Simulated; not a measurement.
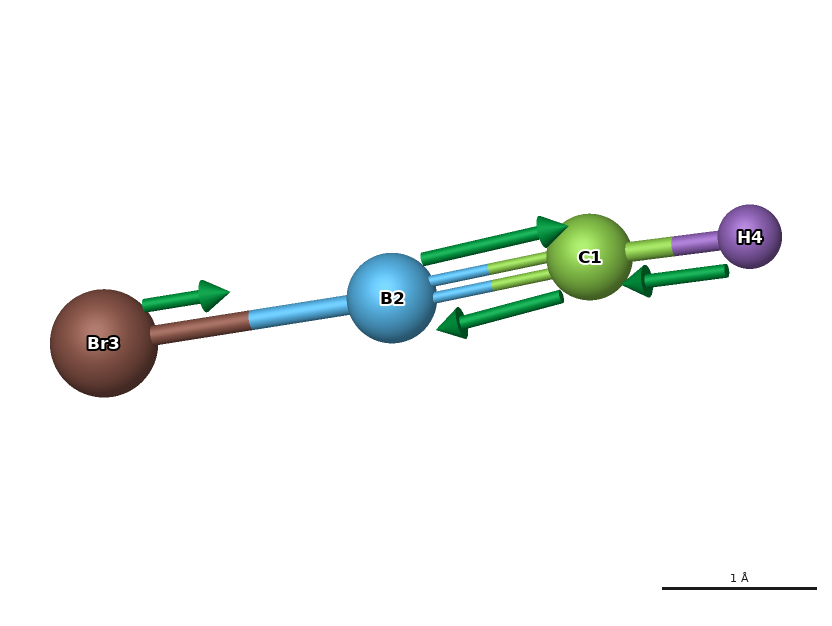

Arrows show the forces on the atoms, 0.4 Å of arrow for 1 eV/Å; forces under a tenth of the largest aren't drawn. State: charge −1, singlet. Level of theory: B97M-V/def2-TZVPPD.

Question: On which atom is the force largest, and how large is it?

Answer: On B2: 2.55 eV/Å.

Question: Along which bond is the force strongest?

Answer: C1–B2, now 1.380 Å: the forces pull its atoms together, so a first step downhill shortens it.

List the force components in the frame of the picture (x right, y up, z towards the viewer), in eV/Å.

```tsv
atom	Fx	Fy	Fz
C1	−2.04	−0.55	−0.63
B2	2.37	0.55	0.76
Br3	1.40	0.22	0.50
H4	−1.72	−0.23	−0.63
```

The B97M-V/def2-TZVPPD run behind this (4 atoms in its input) took 4.4 s of wall time on 4 threads (processor not recorded). The program was a development build.
